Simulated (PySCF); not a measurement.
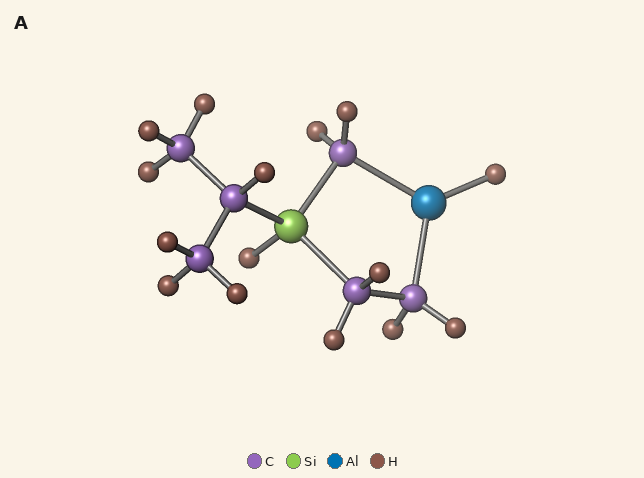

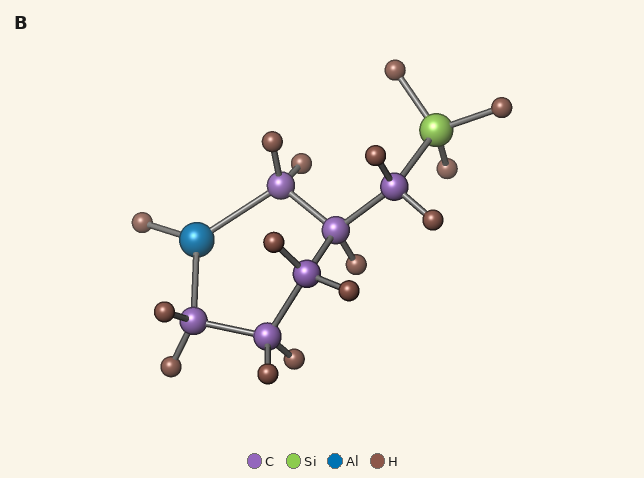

2 stationary structures of one formula. Geometries: GFN2-xTB. Electronic energies: PBE0/pcSseg-1 (PySCF 2.14.0), without zero-point energy. No frequency run is at hand to confirm each as a minimum. Each is one conformer, not always the lowest.

**Which is lowest in energy, and by how much?**

A is lowest; B lies 17.0 kcal/mol above it. A is `CC(C)[Si@@H]1C[CH2][AlH][CH2]1`, B is `[SiH3]C[C@H]1CC[CH2][AlH][CH2]1`.

The geometry is semi-empirical. Around Al, Si such bond lengths and angles can be off by a tenth of an ångström or more and by several degrees, and values that hang on the shape move with them.

Two timed runs behind this (PBE0/pcSseg-1 NMR shielding; inputs of 23 atoms) needed 87 s of wall time each, on one thread of Arm Neoverse N1. The hosts were shared, so the times are rough.
